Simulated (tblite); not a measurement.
# Run report: BH₃O₃, molecular dynamics

System: BH₃O₃, SMILES OB(O)O.
Method: GFN2-xTB Langevin dynamics, gas phase (tblite 0.8.0).

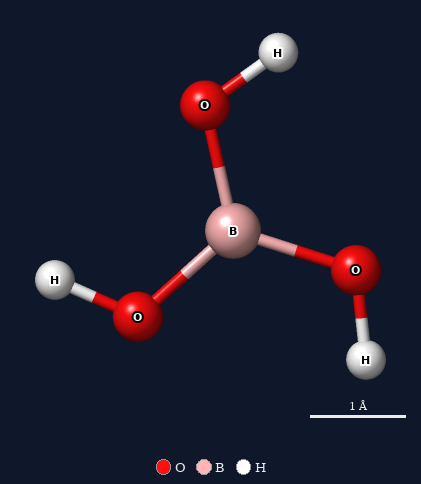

**Figure 1.** The starting structure (ball-and-stick view, seen on its broad side). Bond lengths as drawn: B–O 1.36 Å and H–O 0.96 Å.

**Input file**
```
{"job": {"dt": 1.5, "steps": 8000, "equilibration": 400, "friction": 0.005, "h_mass": 4.0, "temperature": 450, "xc": "GFN2-xTB", "basis": "xTB", "kind": "md"}, "charge": 0, "multiplicity": 1}
O     -0.283896     1.293973     0.125879
B      0.001827     0.002964    -0.190842
O     -1.006173    -0.882458    -0.411053
O      1.295897    -0.402867    -0.287441
H      0.490364     1.838086     0.261382
H     -1.879181    -0.503670    -0.320340
H      1.394496    -1.326410    -0.513904
```

The first line tells a small driver script what to run in tblite; the rest is the geometry in Å.

Run as:
```bash
OMP_NUM_THREADS=1 python <driver script> task.json out
```

**The program's output**
```
t/fs     T/K   E - E0/eV
     0.0    524.6     0.0000
   525.0    440.1     0.3268
  1050.0    393.0     0.2127
  1575.0    559.7     0.1943
  2100.0    375.8     0.2426
  2625.0    639.9     0.2497
  3150.0    600.4     0.3491
  3675.0    241.4     0.3634
  4200.0    525.2     0.2577
  4725.0    314.5     0.2865
  5250.0    416.8     0.2201
  5775.0    330.2     0.4426
  6300.0    209.2     0.1785
  6825.0    313.2     0.1732
  7350.0    587.2     0.2745
  7875.0    519.7     0.2052
  8400.0    490.2     0.1489
  8925.0    270.7     0.2084
  9450.0    523.0     0.2683
  9975.0    515.7     0.3011
 10500.0    531.2     0.3501
 11025.0    621.3     0.3508
 11550.0    717.2     0.3564
 12075.0    246.1     0.3179
 12600.0    298.3     0.1731
```

**Trajectory as extended XYZ (Å, eV, eV/Å), 25 frames, from step=0 to step=8400**
```
7
Properties=species:S:1:pos:R:3:forces:R:3 step=0 time_fs=0.0 energy=-410.63887 temperature=524.6
O    -0.2839    1.2940    0.1259   -0.0020  -0.0020  -0.0010
B     0.0018    0.0030   -0.1908    0.0010   0.0000   0.0000
O    -1.0062   -0.8825   -0.4111    0.0010  -0.0010   0.0000
O     1.2959   -0.4029   -0.2874    0.0010   0.0010   0.0010
H     0.4904    1.8381    0.2614    0.0020   0.0020   0.0010
H    -1.8792   -0.5037   -0.3203   -0.0030   0.0010   0.0010
H     1.3945   -1.3264   -0.5139    0.0010  -0.0010  -0.0010
7
Properties=species:S:1:pos:R:3:forces:R:3 step=350 time_fs=525.0 energy=-410.31203 temperature=440.1
O    -0.1974    1.1622    0.5283   -0.0210   0.5340  -0.3130
B     0.3372   -0.0909    0.5696   -0.2830   1.6840  -0.6240
O     0.5737   -0.6661    1.7065    0.5720  -1.8770   1.9040
O     0.7510   -0.6591   -0.5594   -0.2150  -0.4960  -1.7470
H    -0.2140    1.5605   -0.3489   -0.0490  -0.1870   0.2890
H     0.5693   -0.2393    2.5496   -0.3320   0.4380   0.2350
H     0.6549   -1.5992   -0.6804    0.3280  -0.0960   0.2560
7
Properties=species:S:1:pos:R:3:forces:R:3 step=700 time_fs=1050.0 energy=-410.42619 temperature=393.0
O     0.5433    1.1497    0.0407    0.1030   1.2630  -0.0020
B     0.2820   -0.1350    0.2013   -0.7880  -1.7610  -1.3510
O     0.3826   -0.6809    1.4111   -0.2700  -1.5740  -0.0290
O    -0.1373   -0.9615   -0.8796    0.4410   1.6850   0.7470
H     0.1577    1.5935   -0.7046    0.1340   0.0080  -0.4250
H     0.6871   -0.1833    2.1393    0.3630   0.8070   0.6900
H    -0.4418   -1.8294   -0.6669    0.0160  -0.4290   0.3700
7
Properties=species:S:1:pos:R:3:forces:R:3 step=1050 time_fs=1575.0 energy=-410.44454 temperature=559.7
O     0.1426    1.2696    0.1512   -0.6010  -0.9300  -0.2140
B     0.1231   -0.0084    0.7367    0.3880   1.8590  -0.8220
O     1.0727   -0.2579    1.6553    0.9020   0.8810   1.5160
O    -0.7267   -0.9805    0.3549   -0.1020   0.4660  -0.4690
H    -0.4030    1.3850   -0.6475    0.2990  -0.2020   0.7710
H     1.5410    0.5103    2.0939   -0.8290  -1.2660  -1.1040
H    -0.4463   -1.7912    0.7424   -0.0560  -0.8080   0.3220
7
Properties=species:S:1:pos:R:3:forces:R:3 step=1400 time_fs=2100.0 energy=-410.39624 temperature=375.8
O    -0.3060    1.9382    1.0021   -0.5580   1.7010  -0.6230
B     0.0463    0.6859    1.2645    0.5740  -0.5040   0.8140
O     1.0402    0.3342    2.1600   -1.6110  -1.4210  -1.3480
O    -0.5844   -0.3681    0.7390   -0.9550  -0.1170  -0.9170
H    -1.0098    2.2273    0.3724    0.9490  -0.9300   0.8530
H     1.5761    0.9679    2.5300    1.3860   2.0150   1.0200
H    -0.2182   -1.1799    1.0422    0.2170  -0.7430   0.2010
7
Properties=species:S:1:pos:R:3:forces:R:3 step=1750 time_fs=2625.0 energy=-410.38918 temperature=639.9
O     0.7450    0.5398   -0.6829   -0.0410   0.0830  -1.1260
B     0.4279    0.6793    0.6090   -0.0450  -1.0450   0.3090
O     0.1763    1.9090    1.0690    0.0000  -2.1980   3.0720
O     0.3578   -0.4049    1.4655    0.0730   0.4930  -0.3790
H     0.6989   -0.2700   -1.1944    0.1280  -0.0260   0.5740
H     0.1106    2.6229    0.5350   -0.0780   2.6870  -2.4040
H     0.1911   -0.1520    2.3727   -0.0370   0.0080  -0.0460
7
Properties=species:S:1:pos:R:3:forces:R:3 step=2100 time_fs=3150.0 energy=-410.28976 temperature=600.4
O     1.1761   -0.2570   -0.6474   -1.8340  -0.6720  -1.3690
B     2.3568    0.2881   -0.3942   -0.1000  -0.1730   0.6360
O     3.1467    0.8866   -1.3184   -0.2050   0.4870   0.0780
O     2.6359    0.1892    0.9183    3.0280   0.9710   0.7860
H     0.7575   -0.7230    0.0829    0.2100   0.2640  -0.1410
H     2.6042    1.3167   -1.9793    0.2380  -0.2670  -0.2800
H     3.5463    0.5689    1.0661   -1.3370  -0.6100   0.2900
7
Properties=species:S:1:pos:R:3:forces:R:3 step=2450 time_fs=3675.0 energy=-410.27543 temperature=241.4
O     2.9900    0.9882   -1.4423    0.1780   0.4360   0.7870
B     2.8297    1.9974   -0.5242   -1.2830   0.4620   0.2000
O     2.5719    3.2506   -1.0756   -0.5890  -0.7820  -0.8760
O     2.5715    1.8772    0.8409    0.9350  -0.5950  -0.9450
H     3.2307    0.1054   -1.1667   -0.1170   0.0790   0.2420
H     2.1481    3.1161   -1.9571    0.9010   0.4060   0.9370
H     2.4809    2.6905    1.3383   -0.0250  -0.0070  -0.3440
7
Properties=species:S:1:pos:R:3:forces:R:3 step=2800 time_fs=4200.0 energy=-410.38115 temperature=525.2
O     4.4441    2.3881   -0.2792    1.1710  -0.2470   0.7540
B     3.7121    3.4132   -0.7252   -0.8630  -0.1330  -0.7360
O     3.1065    3.3135   -1.9677    0.7790   0.0260   0.6170
O     3.4634    4.4595    0.0774   -1.6700   0.8740   0.0310
H     4.8355    2.5922    0.5875   -0.2210  -0.3470  -0.5370
H     3.6268    2.6430   -2.4029   -0.3730  -0.2690  -0.5240
H     2.5934    4.8302   -0.1985    1.1770   0.0960   0.3960
7
Properties=species:S:1:pos:R:3:forces:R:3 step=3150 time_fs=4725.0 energy=-410.35236 temperature=314.5
O     5.0060    4.1343   -1.8084   -0.4070  -2.2950  -0.2000
B     3.9103    3.7864   -1.0557    1.1250   0.1330  -1.0150
O     3.3240    2.5720   -1.2187   -0.3990   0.6160   0.7450
O     3.4191    4.7345   -0.2525   -2.7200  -0.8260   0.9090
H     5.1411    5.0408   -1.8798    0.4650   1.9160   0.0970
H     3.6727    2.1125   -1.9559    0.4360  -0.6800  -0.6650
H     2.5208    4.3556    0.0002    1.5000   1.1360   0.1290
7
Properties=species:S:1:pos:R:3:forces:R:3 step=3500 time_fs=5250.0 energy=-410.41877 temperature=416.8
O     5.2073    3.4191   -2.7497   -1.1900  -0.1570   0.7210
B     4.0479    3.4742   -1.9783    1.1940   0.5970   0.1650
O     2.9295    2.7890   -2.2555   -0.4320  -0.4560   0.3220
O     4.0627    4.3157   -0.8622   -1.2040  -0.5030  -0.6870
H     5.8083    4.0440   -2.3627    0.5000   0.1600  -0.0580
H     2.9726    1.9181   -2.6481    0.1620   0.3020  -0.3220
H     3.1561    4.3451   -0.4916    0.9700   0.0570  -0.1400
7
Properties=species:S:1:pos:R:3:forces:R:3 step=3850 time_fs=5775.0 energy=-410.19626 temperature=330.2
O     5.0120    1.9339   -0.2034    1.5040  -0.9770   1.7680
B     4.6599    2.8426   -1.0631   -2.3990   0.5570  -1.3840
O     3.3903    2.8164   -1.5660   -1.0770  -0.4320   0.1580
O     5.5383    3.7619   -1.4839    0.1810   0.7430  -1.9680
H     5.9070    2.2536   -0.0699    0.4020  -0.8960   0.8600
H     2.7692    2.1819   -1.1346    0.9580   0.7530  -0.5620
H     5.2692    4.0308   -2.3915    0.4310   0.2530   1.1280
7
Properties=species:S:1:pos:R:3:forces:R:3 step=4200 time_fs=6300.0 energy=-410.46035 temperature=209.2
O     5.2890    2.1679   -0.7884    0.0450   0.8970   1.0030
B     4.3304    2.9448   -1.4206    0.9670   0.8360   1.9660
O     4.0481    2.7521   -2.6890   -0.9170   0.2050  -1.0050
O     3.8798    4.0123   -0.6909   -0.6760   0.2460  -0.1540
H     5.5581    2.5855    0.0715   -0.4520  -0.7750  -1.2030
H     4.5355    2.0171   -3.0083    0.3720  -0.7640  -0.6260
H     3.1779    4.5952   -1.0334    0.6600  -0.6450   0.0190
7
Properties=species:S:1:pos:R:3:forces:R:3 step=4550 time_fs=6825.0 energy=-410.46564 temperature=313.2
O     5.6807    1.5003   -2.8419   -0.3750   0.4580   0.2900
B     4.9423    2.6150   -2.4973    1.6080   0.0930  -0.8880
O     5.5847    3.8285   -2.7169    1.7510  -1.0560  -0.3040
O     3.6942    2.6069   -2.0292   -0.3510  -0.2970   0.3920
H     5.3270    0.6354   -2.6448   -0.2130   0.0720  -0.0050
H     6.5421    3.6529   -3.0034   -2.0360   0.5010   0.5120
H     3.4759    3.4784   -1.7168   -0.3840   0.2290   0.0030
7
Properties=species:S:1:pos:R:3:forces:R:3 step=4900 time_fs=7350.0 energy=-410.36442 temperature=587.2
O     4.4346    1.6390   -4.2008    0.7210   0.1210   0.9820
B     4.7888    2.6789   -3.3817    1.8110  -1.5190   1.3030
O     5.7589    2.5402   -2.3255   -0.5250  -1.4640  -0.5970
O     4.2833    3.8876   -3.5877   -0.5810   0.2910  -0.5820
H     3.9143    1.9567   -4.9171   -0.5430   0.1240  -0.5960
H     6.1516    1.6446   -2.0536   -1.1420   1.8500  -1.0200
H     4.5811    4.5483   -2.9893    0.2590   0.5970   0.5100
7
Properties=species:S:1:pos:R:3:forces:R:3 step=5250 time_fs=7875.0 energy=-410.43371 temperature=519.7
O     4.5595    1.3982   -4.0523   -0.2000   1.0480  -0.1960
B     4.7990    2.6335   -3.4625   -1.0900  -0.3910  -0.8270
O     5.8006    2.8313   -2.5807    0.5510  -1.4150   0.4610
O     3.8956    3.6324   -3.8432    1.7020   0.7380   1.5280
H     3.8775    1.5783   -4.7216    0.3490  -0.5590   0.3880
H     6.2535    1.9748   -2.3343   -0.6640   1.4980  -0.4580
H     4.1538    4.4439   -3.3318   -0.6480  -0.9190  -0.8970
7
Properties=species:S:1:pos:R:3:forces:R:3 step=5600 time_fs=8400.0 energy=-410.48993 temperature=490.2
O     3.2093    1.4609   -1.9078    1.7060  -0.0530   0.0710
B     3.4977    2.2001   -2.9845    1.7810   0.1420  -0.1560
O     4.8294    2.3568   -3.2968   -0.1820   0.3740  -0.3040
O     2.6038    2.8177   -3.7638   -0.1240   0.8960  -1.2190
H     2.3081    1.3672   -1.8114   -2.5510  -0.3960   0.5640
H     5.4673    2.0428   -2.6649   -0.0200  -0.2350   0.1590
H     3.0361    3.3541   -4.4714   -0.6100  -0.7280   0.8840
7
Properties=species:S:1:pos:R:3:forces:R:3 step=5950 time_fs=8925.0 energy=-410.43050 temperature=270.7
O     1.3932    2.7853   -1.5711    0.3100   0.9900   0.2950
B     1.6161    3.3387   -2.7852    0.2100   0.1540  -0.8220
O     1.6336    2.5940   -3.9000   -0.1670  -0.3560  -1.0040
O     1.8993    4.6611   -3.0523   -0.3630  -0.4760   2.9450
H     1.6003    3.4691   -0.9251   -0.2680  -0.3900   0.2040
H     1.3367    1.6915   -3.9478    0.0110  -0.2110   0.3680
H     2.0214    4.8432   -3.9433    0.2670   0.2910  -1.9880
7
Properties=species:S:1:pos:R:3:forces:R:3 step=6300 time_fs=9450.0 energy=-410.37058 temperature=523.0
O     0.1283    1.2761   -1.7006   -0.2420   0.9670  -0.8740
B     0.4200    1.9631   -2.9175   -1.5840   0.0840   2.8600
O     1.2151    1.4686   -3.8464    1.1220  -1.5000  -0.2960
O    -0.1666    3.1872   -3.1415    0.2230  -0.9550   0.2450
H    -0.5611    1.7008   -1.1436    0.8960  -0.3360  -0.7710
H     1.6205    0.6129   -3.6051   -0.3180   0.7210  -0.3160
H     0.0951    3.2908   -4.0410   -0.0970   1.0190  -0.8490
7
Properties=species:S:1:pos:R:3:forces:R:3 step=6650 time_fs=9975.0 energy=-410.33779 temperature=515.7
O    -0.0009   -0.6485   -1.9903    0.4270  -1.3080   1.0700
B    -0.0652    0.4298   -2.7460   -0.5730   1.1510  -0.4320
O    -0.0043    0.2111   -4.0618    0.2770  -0.2970  -1.0580
O    -0.3036    1.6569   -2.2771    0.3970   2.2180  -0.1340
H     0.1893   -0.5145   -1.0722   -0.1940   0.0200   0.5300
H     0.1648   -0.7254   -4.0731    0.0160  -0.4280  -0.8960
H    -0.1824    2.4125   -2.9154   -0.3510  -1.3570   0.9210
7
Properties=species:S:1:pos:R:3:forces:R:3 step=7000 time_fs=10500.0 energy=-410.28877 temperature=531.2
O    -0.3746   -0.0827   -0.3274    0.3330   0.4680   2.0660
B    -0.7914   -0.3475   -1.5476    0.5700   0.2020  -0.3940
O    -2.0268    0.0867   -1.9013   -0.8500   1.3420   0.8100
O     0.1027   -0.9176   -2.4142    0.1630   0.2290   1.6630
H     0.4965   -0.3780   -0.0677    0.0390  -0.0260  -0.1190
H    -2.3908    0.7547   -1.2369    0.6320  -1.5380  -1.2600
H    -0.4377   -1.0322   -3.1380   -0.8870  -0.6780  -2.7670
7
Properties=species:S:1:pos:R:3:forces:R:3 step=7350 time_fs=11025.0 energy=-410.28808 temperature=621.3
O    -0.5182   -1.1461   -0.3215    2.7890  -1.2950   1.7150
B    -1.5351   -0.5590   -0.8430   -2.1970   1.1350  -0.2330
O    -2.0668    0.5770   -0.3027    0.5580   0.3820   1.9630
O    -2.1804   -1.1987   -1.8244   -1.4770   0.9670  -2.1730
H    -0.3004   -1.9923   -0.7060    0.1180  -0.0810  -0.0500
H    -1.7533    0.6996    0.6474   -0.4630   0.0050  -1.9480
H    -2.8034   -0.5938   -2.3086    0.6720  -1.1120   0.7260
7
Properties=species:S:1:pos:R:3:forces:R:3 step=7700 time_fs=11550.0 energy=-410.28249 temperature=717.2
O    -0.2494   -2.6720   -1.3894   -0.3290  -0.4010  -0.4600
B    -1.3572   -1.9106   -1.2399    2.0850   0.6910   2.1250
O    -1.2462   -1.1544   -0.1194   -0.2200   0.6920   1.1510
O    -2.4139   -1.7460   -1.9731   -2.7680   0.5960  -1.1080
H    -0.4334   -3.3064   -2.0525    0.3820  -0.9490  -0.9620
H    -0.4734   -1.3972    0.3953   -0.0660   0.2260  -0.0130
H    -3.0598   -1.1260   -1.5447    0.9160  -0.8540  -0.7320
7
Properties=species:S:1:pos:R:3:forces:R:3 step=8050 time_fs=12075.0 energy=-410.32098 temperature=246.1
O    -0.9885   -3.3595   -0.4637   -0.0060  -0.1500   2.4920
B    -1.4552   -2.0942   -0.2412    0.4200  -0.6790  -3.2250
O    -1.8507   -1.6843    0.9386    0.0200  -0.6000   2.4210
O    -1.5216   -1.4238   -1.4630   -0.5100   1.2010   0.9850
H    -1.0146   -3.7025   -1.3208    0.1190  -0.2480  -1.6160
H    -1.7096   -2.3915    1.6360   -0.2870   1.3200  -1.1730
H    -1.8276   -0.4951   -1.4619    0.2430  -0.8440   0.1170
7
Properties=species:S:1:pos:R:3:forces:R:3 step=8400 time_fs=12600.0 energy=-410.46575 temperature=298.3
O     0.0257   -1.5371   -1.7699   -0.0310   0.1010   1.3170
B    -0.8823   -1.3726   -0.7573    0.0230   0.2140   0.6690
O    -0.4689   -1.0515    0.5426   -0.9180  -0.2380  -1.0470
O    -2.2537   -1.4908   -0.9938    1.2970   0.3270   0.2640
H    -0.3202   -1.9782   -2.5229   -0.3750  -0.1970  -0.7680
H     0.4447   -1.0692    0.8131    0.1220  -0.0080  -0.4560
H    -2.7387   -1.1169   -0.2592   -0.1190  -0.1980   0.0210
```

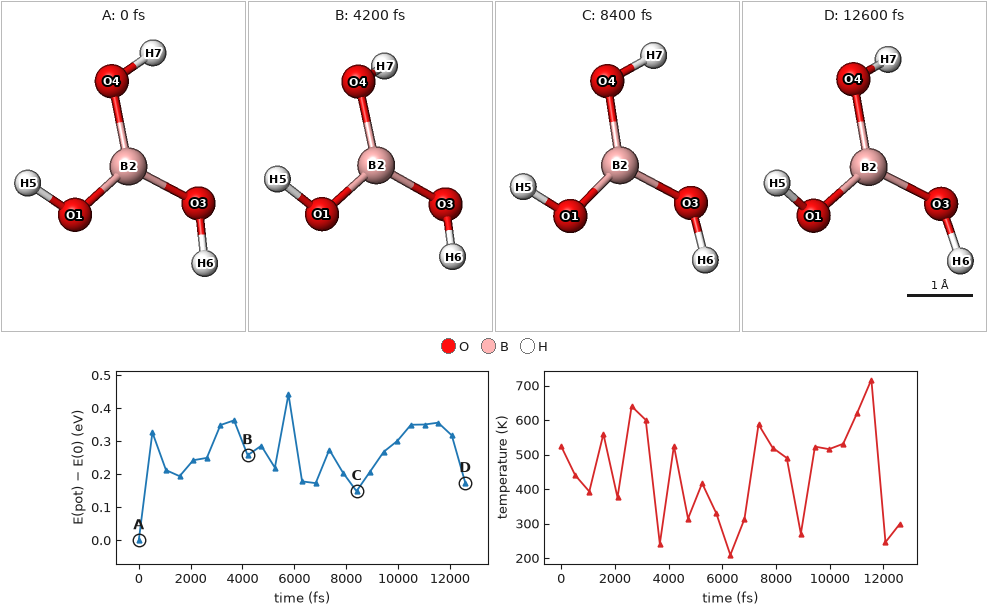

**Figure 2.** Frames of the molecular dynamics (ball-and-stick, seen at a tilt) above the curves, on which the letters mark them. The trajectory kept here has 25 frames over 12600 fs. The temperature starts at 525 K, ranges from 209 to 717 K and averages 449 K over the second half. The potential energy ends 0.173 eV above its first value. After an unweighted best fit of the last frame on the first, the root-mean-square displacement is 0.11 Å.

**Key numbers**

```json
{"quantity": "outcome", "value": "finished"}
{"quantity": "mean temperature over the second half", "value": "449 K"}
{"quantity": "trajectory", "value": "25 frames kept, 12600 fs"}
{"quantity": "hardware", "value": "1 CPU thread, shared host"}
{"quantity": "wall time", "value": "27 s"}
{"quantity": "peak memory", "value": "0.39 GiB"}
```

Hardware used: one thread of Intel Xeon at 2.8 GHz. The machine was shared with other jobs.
